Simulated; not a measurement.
**Scatterers in a linear Sb chain**

Which defect blocks the current most, and in which spin?

Method: DFT PBE, plane waves, PAW; relaxation of a chain's period, in the first sound run; inputs show where later runs differ.

### 1. The structure

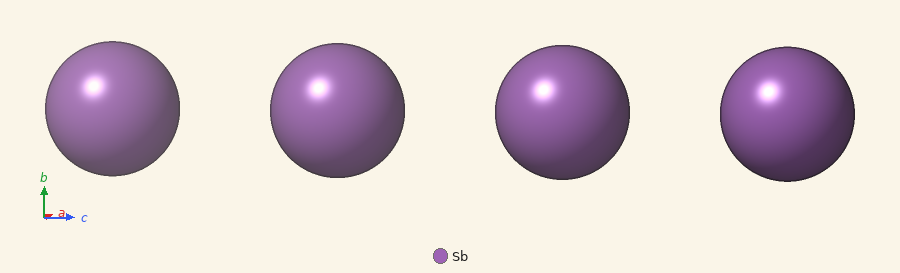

Start, viewed from the side, with the c axis across the page; antimony purple. 1×1×3 cells are drawn. Some periodic images of atoms are drawn too.

The cell holds 1 atom: 1 Sb. Cell: a = 7.500 Å, b = 7.500 Å, c = 2.585 Å, α = 90.0°, β = 90.0°, γ = 90.0°. Vacuum lies along a and b. The structure's axis is c.

### 2. Relaxation of atoms and period

Band widths follow the bond lengths, so the chain is relaxed first. The atoms and the third cell vector are free; the box across stays fixed as vacuum. Moments are seeded so that a magnetic state can form if it lies lower. A Fermi-Dirac smearing is set since the result may be a metal. The pressure printed is a third of the stress's trace over the whole box, vacuum included; only the stress along the axis is relaxed.

Input file input.yaml:

```yaml
crystal:
  lattice:
    - [7.5, 0.0, 0.0]
    - [0.0, 7.5, 0.0]
    - [0.0, 0.0, 2.5854]
  atoms:
    - { symbol: Sb, position: [0.5, 0.5, 0.0], spin: 0.3 }
magnetization:
  spin_polarized: true
kpoints:
  mp_grid: { grid: [1, 1, 31] }
scf:
  occupations: { method: fermi_dirac, width: 0.05 }
hamiltonian:
  xc: pbe
relax:
  cell: { fix: [a, b, alpha, beta, gamma] }
  max_steps: 60
```

Started as:

```bash
dft run input.yaml --threads 4 --pin off --max-ram 8192MiB --backend cpu --events-out ev --progress --plain --runs-dir out
```

Numbers of over 12 decimals in the logs are rounded to 6 here.

Log:

```text
Engine: dft, aarch64-unknown-linux-gnu
Pseudopotentials: kind: paw
Pseudopotential: Sb, paw, valence charge 15, recommended cutoff 420 eV (normal), Sb.paw
Functional definition: PBE
  parameter kappa = 0.804
  parameter beta = 0.066725
  exchange = pbe_x(kappa = kappa, mu = beta*pi^2/3)
  correlation = pbe_c(beta = beta)
Crystal: 1 atoms, lattice volume = 145.429 Å³
Basis set: ecut = 420 eV, 2857 PW (Γ), exchange–correlation on 108×108×36 points (8 copies of the dense FFT grid, shifted against one another)
Bands: 12, of which v1, the nominal top of the filled ones, is band 8 counted from 1 (7 counted from 0)
Symmetry: 16 space group operations
Space group: P4/mmm (ITA 123), of the structure as read, at distance tolerance 5.3e-5 Å
Magnetic group: BNS 123.339 (UNI 999), of the structure as read, at distance tolerance 5.3e-5 Å
k-points: 16 of 31
Non-local potential: Sb, projectors of the file, l = 0: 2, l = 1: 2, l = 2: 2, l = 3: 2
PAW form: soft (Blöchl's): semilocal exchange-correlation on the pseudo side does not see the compensation charge
PAW one-centre angular grid: Sb, 590 points (default); XC on 64 Gauss nodes
Initial density: superposition of atomic densities (neutral atoms: chi_scale 0, normalization atom)
Starting moments: Σ|m| = 0.3 μB on 1 of 1 site
Initial wavefunctions: pseudopotential atomic-orbital guess
Functional: x = pbe(κ = 0.804, μ = 0.219515), c = pbe(β = 0.066725)
iter 1 solved again at ethr=5.70e-4 eV; its pass at ethr=3.10e-3 eV (dr2=8.55e-2 eV) is discarded
SCF iter   1: F=—  HF=-6483.257765 eV  |F-HF|=—  |Δ(HF+E_count)|=         —  Δρ=7.73e-3 (↑7.73e-3 ↓7.70e-3)  dr2=8.87e-2  dr2_m=6.76e-2  M=0.050 μB ∫|m|=0.050 μB  β_m=0.30  ethr=5.70e-4  ⟨swp⟩=1.0  Hψ=3451  notcnv=0
preconditioner: auto → LDOS  [metal: Δε(μ)=0.086 eV  Ē_g=9.674 eV  σ=0.050 eV  W_gap=0.38  n_scr=12 (ndim 8)  ℏωp=6.9 eV  f_vac=0.630  D(μ)=1.06/eV (n_scr^D=4)]
spin=Collinear: LDOS preconditioning applied to the charge; magnetization (m = ρ↑ − ρ↓) channel mixes plain (no charge-response kernel on spin).
SCF iter   2: F=—  HF=-6483.244078 eV  |F-HF|=—  |Δ(HF+E_count)|=   1.37e-2  Δρ=5.54e-3 (↑5.31e-3 ↓5.54e-3)  dr2=4.33e-2  dr2_m=3.39e-2  M=0.041 μB ∫|m|=0.041 μB  β_m=0.30  ethr=5.70e-4  ⟨swp⟩=2.0  Hψ=482  notcnv=0
SCF iter   3: F=—  HF=-6483.231950 eV  |F-HF|=—  |Δ(HF+E_count)|=   1.21e-2  Δρ=3.85e-3 (↑3.40e-3 ↓3.85e-3)  dr2=2.22e-3  dr2_m=1.70e-2  M=0.034 μB ∫|m|=0.034 μB  β_m=0.30  ethr=2.89e-4  ⟨swp⟩=2.7  Hψ=645  notcnv=0
SCF iter   4: F=—  HF=-6483.234242 eV  |F-HF|=—  |Δ(HF+E_count)|=   2.29e-3  Δρ=2.56e-3 (↑2.52e-3 ↓2.56e-3)  dr2=6.69e-4  dr2_m=8.51e-3  M=0.029 μB ∫|m|=0.029 μB  β_m=0.30  ethr=1.48e-5  ⟨swp⟩=2.5  Hψ=686  notcnv=0
SCF iter   5: F=—  HF=-6483.235028 eV  |F-HF|=—  |Δ(HF+E_count)|=   7.86e-4  Δρ=1.85e-3 (↑1.85e-3 ↓1.74e-3)  dr2=3.38e-5  dr2_m=4.28e-3  M=0.025 μB ∫|m|=0.025 μB  β_m=0.30  ethr=4.46e-6  ⟨swp⟩=2.0  Hψ=586  notcnv=0
SCF iter   6: F=—  HF=-6483.235416 eV  |F-HF|=—  |Δ(HF+E_count)|=   3.88e-4  Δρ=1.28e-3 (↑1.27e-3 ↓1.28e-3)  dr2=6.51e-6  dr2_m=2.15e-3  M=0.021 μB ∫|m|=0.021 μB  β_m=0.30  ethr=2.25e-7  ⟨swp⟩=2.0  Hψ=626  notcnv=0
SCF iter   7: F=—  HF=-6483.235618 eV  |F-HF|=—  |Δ(HF+E_count)|=   2.02e-4  Δρ=9.11e-4 (↑8.97e-4 ↓9.11e-4)  dr2=1.99e-6  dr2_m=1.09e-3  M=0.018 μB ∫|m|=0.018 μB  β_m=0.30  ethr=4.34e-8  ⟨swp⟩=2.1  Hψ=456  notcnv=0
Mixer restart at iter 7: flushing history
spin-set hold released at iteration 7 (site moments contracting): the magnetisation degrees of freedom join the quasi-Newton model from the next iteration; the mixer history was flushed
SCF iter   8: F=—  HF=-6483.235728 eV  |F-HF|=—  |Δ(HF+E_count)|=   1.10e-4  Δρ=6.48e-4 (↑6.41e-4 ↓6.48e-4)  dr2=9.95e-7  dr2_m=5.53e-4  M=0.015 μB ∫|m|=0.015 μB  β_m=0.65  ethr=1.33e-8  ⟨swp⟩=2.3  Hψ=545  notcnv=0
SCF iter   9: F=—  HF=-6483.235883 eV  |F-HF|=—  |Δ(HF+E_count)|=   1.54e-4  Δρ=4.62e-5 (↑4.40e-5 ↓4.62e-5)  dr2=4.27e-8  dr2_m=2.70e-6  M=0.006 μB ∫|m|=0.006 μB  β_m=0.82  ethr=6.63e-9  ⟨swp⟩=3.1  Hψ=705  notcnv=0
SCF iter  10: F=—  HF=-6483.235909 eV  |F-HF|=—  |Δ(HF+E_count)|=   2.65e-5  Δρ=2.66e-5 (↑2.55e-5 ↓2.66e-5)  dr2=6.55e-9  dr2_m=9.02e-7  M=0.003 μB ∫|m|=0.003 μB  β_m=0.91  ethr=2.85e-10  ⟨swp⟩=5.1  Hψ=1328  notcnv=0
SCF iter  11: F=—  HF=-6483.235914 eV  |F-HF|=—  |Δ(HF+E_count)|=   4.94e-6  Δρ=1.94e-6 (↑1.85e-6 ↓1.94e-6)  dr2=4.53e-9  dr2_m=3.03e-9  M=0.000 μB ∫|m|=0.000 μB  β_m=0.89  ethr=4.37e-11  ⟨swp⟩=5.4  Hψ=1342  notcnv=0
SCF iter  12: F=—  HF=-6483.235914 eV  |F-HF|=—  |Δ(HF+E_count)|=   1.64e-8  Δρ=5.72e-7 (↑5.72e-7 ↓4.98e-7)  dr2=8.56e-10  dr2_m=1.52e-10  M=0.000 μB ∫|m|=0.000 μB  β_m=0.83  ethr=3.02e-11  ⟨swp⟩=4.0  Hψ=1072  notcnv=0
SCF iter  13: F=-6483.235914 eV  HF=-6483.235914 eV  |F-HF|=1.00e-11  |Δ(HF+E_count)|=  2.99e-10  Δρ=1.29e-7 (↑1.29e-7 ↓8.67e-8)  dr2=4.06e-11  dr2_m=9.25e-12  M=0.000 μB ∫|m|=0.000 μB  ethr=5.70e-12  ⟨swp⟩=3.0  Hψ=940  notcnv=0
WARN: the starting moments were not kept: the SCF closed with an absolute magnetisation of 8.9e-6 μB, where they sum to 0.3 μB in size (1 site). That is at most 0.1 of that sum. Measured as dr2_m measures the in/out step, that magnetisation stands 6.7e-12 eV from none, at or under the dr2_threshold of 1.0e-7 eV: it is no larger than a step whose dr2_m would equal this threshold. The system may hold no moment; this SC [...]
SCF 1 converged in 13 iterations: F = -6483.235914 eV  dr2 = 4.06e-11
  greatest PAW one-centre occupation: 0.996 electrons in one spin orbital (limit 2), on the Sb atom at site 0 (counted from 0), in its partial waves of l = 2
relax step   1: F+E_penalty+E_count = -6483.23591409 eV  Δ(F+E_penalty+E_count) = +0.000e0 eV  max|allowed force component| = 0.000e0 eV/Å  Δτ_max = 0.0000 Å  P = +1.398 GPa  Ω = 145.429 Å³  fix = [a, b, alpha, beta, gamma]  reactions: a +0.216, b +0.216 GPa  (13 SCF iters, dr2 threshold 1.00e-7 eV, accepted)
Crystal: 1 atoms, lattice volume = 152.518 Å³
Basis set: ecut = 420 eV, 3033 PW (Γ), exchange–correlation on 108×108×36 points (8 copies of the dense FFT grid, shifted against one another)
Initial density: handed on by an earlier stage of this run
Starting moments: Σ|m| = 0.3 μB on 1 of 1 site; this step starts from the density that it was given
Initial wavefunctions: those handed on with the density
iter 1 solved again at ethr=1.34e-5 eV; its pass at ethr=3.10e-3 eV (dr2=2.01e-3 eV) is discarded
[...]
iter 5 did not close the SCF: its close was put off for a magnetic moment that had not settled (scf_convergence_deferred on its scf_iter line)
SCF iter   5: F=-6483.310850 eV  HF=-6483.310850 eV  |F-HF|=1.52e-9  |Δ(HF+E_count)|=   3.86e-8  Δρ=8.27e-7 (↑8.27e-7 ↓5.17e-7)  dr2=1.92e-9  dr2_m=3.50e-10  M=-0.000 μB ∫|m|=0.000 μB  β_m=0.85  ethr=1.24e-10  ⟨swp⟩=2.0  Hψ=1195  notcnv=0
iter 6 did not close the SCF: its close was put off for a magnetic moment that had not settled (scf_convergence_deferred on its scf_iter line)
SCF iter   6: F=-6483.310850 eV  HF=-6483.310850 eV  |F-HF|=8.00e-11  |Δ(HF+E_count)|=   2.49e-9  Δρ=2.22e-7 (↑2.22e-7 ↓1.88e-7)  dr2=7.76e-11  dr2_m=3.83e-11  M=-0.000 μB ∫|m|=0.000 μB  β_m=0.92  ethr=1.28e-11  ⟨swp⟩=1.6  Hψ=1079  notcnv=0
SCF iter   7: F=-6483.310850 eV  HF=-6483.310850 eV  |F-HF|=1.91e-11  |Δ(HF+E_count)|=  1.52e-10  Δρ=7.66e-8 (↑7.66e-8 ↓6.86e-8)  dr2=2.34e-12  dr2_m=6.91e-12  M=-0.000 μB ∫|m|=0.000 μB  ethr=1.00e-12  ⟨swp⟩=1.1  Hψ=1040  notcnv=0
the starting moments were not kept: the SCF closed with an absolute magnetisation of 1.0e-5 μB, where they sum to 0.3 μB in size (1 site). That is at most 0.1 of that sum. Measured as dr2_m measures the in/out step, that magnetisation stands 9.3e-12 eV from none, at or under the dr2_threshold of 1.0e-7 eV: it is no larger than a step whose dr2_m would equal this threshold.
SCF 3 converged in 7 iterations: F = -6483.310850 eV  dr2 = 2.34e-12
relax step   3: F+E_penalty+E_count = -6483.31084971 eV  Δ(F+E_penalty+E_count) = -1.204e-3 eV  max|allowed force component| = 0.000e0 eV/Å  Δτ_max = 0.0000 Å  P = +0.198 GPa  Ω = 153.273 Å³  energy of the carried Pulay correction = -3.650e-4 eV  fix = [a, b, alpha, beta, gamma]  reactions: a +0.217, b +0.217 GPa  (7 SCF iters, dr2 threshold 1.00e-7 eV, accepted)
[...]
relax step   4: F+E_penalty+E_count = -6483.31108776 eV  Δ(F+E_penalty+E_count) = -2.380e-4 eV  max|allowed force component| = 0.000e0 eV/Å  Δτ_max = 0.0000 Å  P = +0.136 GPa  Ω = 153.895 Å³  energy of the carried Pulay correction = -3.932e-4 eV  fix = [a, b, alpha, beta, gamma]  reactions: a +0.216, b +0.216 GPa  (7 SCF iters, dr2 threshold 6.37e-8 eV, accepted)
Basis set: ecut = 420 eV, 3057 PW (Γ), exchange–correlation on 108×108×40 points (8 copies of the dense FFT grid, shifted against one another)
Initial wavefunctions: pseudopotential atomic-orbital guess (no wavefunctions were taken with the density)
iter 1 solved again at ethr=1.06e-6 eV; its pass at ethr=3.10e-3 eV (dr2=1.59e-4 eV) is discarded
SCF iter   1: F=—  HF=-6483.311342 eV  |F-HF|=—  |Δ(HF+E_count)|=         —  Δρ=1.17e-5 (↑1.17e-5 ↓1.17e-5)  dr2=1.42e-7  dr2_m=5.52e-13  M=-0.000 μB ∫|m|=0.000 μB  β_m=0.30  ethr=1.06e-6  ⟨swp⟩=2.9  Hψ=3726  notcnv=0
eigensolver tolerance schedule: the retry pair's looser diagonalisation over-reported the residual by 1122.83 of it (diagonalisation noise at 0.63 of the residual, at the tolerance the schedule requests for it); recorded, not acted on — ethr = c·dr2/N_el stays at c = 1.0e-1
preconditioner: auto → none  [insulator: Δε(μ)=0.137 eV  Ē_g=9.050 eV  σ=0.050 eV  W_gap=0.59  n_scr=12 (ndim 8)  ℏωp=6.7 eV  f_vac=0.643  D(μ)=1.30/eV (n_scr^D=8)  ε∞_Penn≈1.5]
SCF iter   2: F=—  HF=-6483.311342 eV  |F-HF|=—  |Δ(HF+E_count)|=   9.29e-7  Δρ=7.85e-6 (↑7.85e-6 ↓7.85e-6)  dr2=5.65e-8  dr2_m=3.91e-13  M=-0.000 μB ∫|m|=0.000 μB  β_m=0.53  ethr=9.45e-10  ⟨swp⟩=2.3  Hψ=645  notcnv=0
SCF iter   3: F=—  HF=-6483.311342 eV  |F-HF|=—  |Δ(HF+E_count)|=   5.84e-7  Δρ=1.64e-6 (↑1.64e-6 ↓1.64e-6)  dr2=3.72e-9  dr2_m=1.09e-13  M=-0.000 μB ∫|m|=0.000 μB  β_m=0.54  ethr=3.77e-10  ⟨swp⟩=2.4  Hψ=631  notcnv=0
SCF iter   4: F=—  HF=-6483.311342 eV  |F-HF|=—  |Δ(HF+E_count)|=   1.06e-8  Δρ=3.76e-7 (↑3.76e-7 ↓3.75e-7)  dr2=2.82e-10  dr2_m=4.26e-14  M=-0.000 μB ∫|m|=0.000 μB  β_m=0.61  ethr=2.48e-11  ⟨swp⟩=2.1  Hψ=480  notcnv=0
SCF iter   5: F=—  HF=-6483.311342 eV  |F-HF|=—  |Δ(HF+E_count)|=   3.82e-7  Δρ=6.56e-8 (↑6.56e-8 ↓6.41e-8)  dr2=1.99e-11  dr2_m=1.57e-14  M=-0.000 μB ∫|m|=0.000 μB  β_m=0.68  ethr=1.88e-12  ⟨swp⟩=2.5  Hψ=512  notcnv=0
SCF iter   6: F=-6483.311342 eV  HF=-6483.311342 eV  |F-HF|=9.09e-13  |Δ(HF+E_count)|=  1.46e-11  Δρ=9.77e-9 (↑9.77e-9 ↓9.55e-9)  dr2=2.96e-13  dr2_m=4.63e-15  M=-0.000 μB ∫|m|=0.000 μB  ethr=1.00e-12  ⟨swp⟩=5.8  Hψ=1383  notcnv=0
the starting moments were not kept: the SCF closed with an absolute magnetisation of 2.0e-7 μB, where they sum to 0.3 μB in size (1 site). That is at most 0.1 of that sum. Measured as dr2_m measures the in/out step, that magnetisation stands 3.6e-15 eV from none, at or under the dr2_threshold of 1.0e-11 eV: it is no larger than a step whose dr2_m would equal this threshold.
SCF 5 converged in 6 iterations: F = -6483.311342 eV  dr2 = 2.96e-13
relax step   5: F+E_penalty+E_count = -6483.31134175 eV  Δ(F+E_penalty+E_count) = -2.540e-4 eV  max|allowed force component| = 0.000e0 eV/Å  Δτ_max = 0.0000 Å  P = +0.133 GPa  Ω = 153.895 Å³  fix = [a, b, alpha, beta, gamma]  reactions: a +0.215, b +0.215 GPa  stress off target by 3.01e-2 GPa on what of the cell is left free  SCF on the basis re-selected at this cell (its energy is not comparable with the rows above)  (6 SCF iters)
basis re-selected at this cell: Δ(F+E_penalty+E_count) = -2.540e-4 eV, ΔP = -0.003 GPa vs the last step (what re-selecting the basis moved, of the pressure what is left beyond the Pulay correction that the steps carried, after the strain that the cell walked since its last selection, with what the two solves' SCF thresholds leave and, on support functions, any second-order correction that the steps lacked; it is no measure of the basis error at this ecutwfc). The dense FFT grid was sized anew with the basis: this SCF ran on 54×54×20 points, the steps before it on 54×54×18, so part of this shift can come from that change (see relax.cell in the input reference). [rest of the remark cut]
SCF converged after 6 iterations
Magnetization: -0.0000 μB (7.5000 up, 7.5000 down)
Absolute magnetization: 0.0000 μB (∫|ρ↑−ρ↓|, with the PAW one-centre terms)
Spin contamination: 0.0000 ħ² per cell (⟨S²⟩ above its minimum at these occupations)
Per-site moments (μB) at R_I (Å): [(-8.080942006586287e-8, 1.128567)]
Free energy (F): -6483.311342 eV
Harris-Foulkes:  -6483.311342 eV  (|F-HF|=9.09e-13)
Internal energy: -6483.301071 eV  (E = F + TS)
E sigma→0 (E₀):  -6483.306206 eV
Entropy (-TS):   -0.010271 eV (-10.271 meV/atom)
Fermi energy:    -1.981673 eV
--- Per-component energies (eV) ---
  E_band       = -337.849709
  E_kinetic    = 205.616519
  E_local      = -3370.187168  (includes V_loc(G=0)·N_el)
  E_nonlocal   = 361.810820
  E_hartree    = 1526.312616
  E_xc         = -136.962619
  E_vxc        = -94.122459  (∫ρ·V_xc dr)
  E_paw        = -4574.854669  (= ΣΔE_a)
  E_vpaw       = -493.592624  (= ΣTr[D̂ρ^β])
  E_aug_tail   = -0.000002  (compensation charges beyond the density's cutoff)
  E_ewald      = -495.036568
  E_smearing   = -0.010271  (= −TS)
  E_closure    = -0.000000  (closes the sum)
  Σ components = -6483.311342   (vs F -6483.311342, Δ=0.00e0)
--- Forces (eV/Å), atoms counted from 1 ---
  atom   1  Sb     0.00000000     0.00000000     0.00000000
  max |Σ_I F_I| component: 1.14e-28 eV/Å
--- Stress (GPa, compression-positive) ---
        0.214795       0.000000       0.000000
        0.000000       0.214795       0.000000
        0.000000       0.000000      -0.030081
  P = ⅓ Tr σ = 0.1332 GPa (1.332 kbar)
--- Relaxed structure (4 steps of the walk, 4 accepted, 1 SCFs on fresh bases) ---
  F+E_penalty+E_count = -6483.31134175 eV   max|allowed force component| = 0.000e0 eV/Å   (the final SCF, on the basis selected at the relaxed cell)
  cell:  # Å, volume = 153.8955 Å³
    - [7.5, 0.0, 0.0]
    - [0.0, 7.5, 0.0]
    - [0.0, 0.0, 2.735919]
  atoms:
    - { symbol: Sb, position: [0.5, 0.5, 0.0] }
```

The job ended after 6.4 s (4 threads of Arm Neoverse V1, shared host; peak memory 0.41 GiB).

The steps of the relaxation:

```tsv
step	energy less that of the first step (eV)	largest force component (eV/Å)	pressure (GPa)	volume (Å³)
1	0.0000	0.0000	1.40	145.43
2	-0.0737	0.0000	0.27	152.52
3	-0.0749	0.0000	0.20	153.27
4	-0.0752	0.0000	0.14	153.90
5*	-0.0754	0.0000	0.13	153.90
```

Relaxation steps marked * repeat the geometry before them on a plane-wave basis chosen anew for their cell, so energy and pressure can jump there.

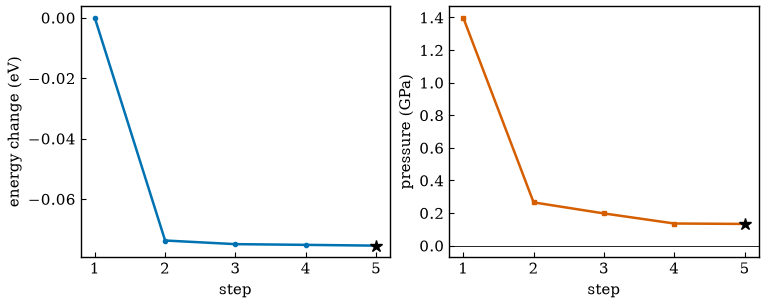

Energy and pressure along the relaxation. Stars mark steps on a basis chosen anew.

```tsv
cell as run	before	after	change
c (Å)	2.585	2.736	+5.8 %
```

Final coordinates:

```xyz
1
Lattice="7.5000 0.0000 0.0000 0.0000 7.5000 0.0000 0.0000 0.0000 2.7359" Properties=species:S:1:pos:R:3
Sb    3.7500    3.7500    0.0000
```

Numbers from this step:

- energy at zero smearing: -6483.3062 eV
- cell length along the wire: 2.736 Å

The cell's length comes to 2.736 Å with no moment.

[end of part 1 of 6]

[Logs are printed without paths, hosts, clocks, repeated set-up lines and the standing remarks that a program may print on its own settings, such as how far it seeks lower states.]

[Hosts, paths, dates, database ids (printed as entryN), source tags and the programs' standing remarks are cut or masked in the printed files.]
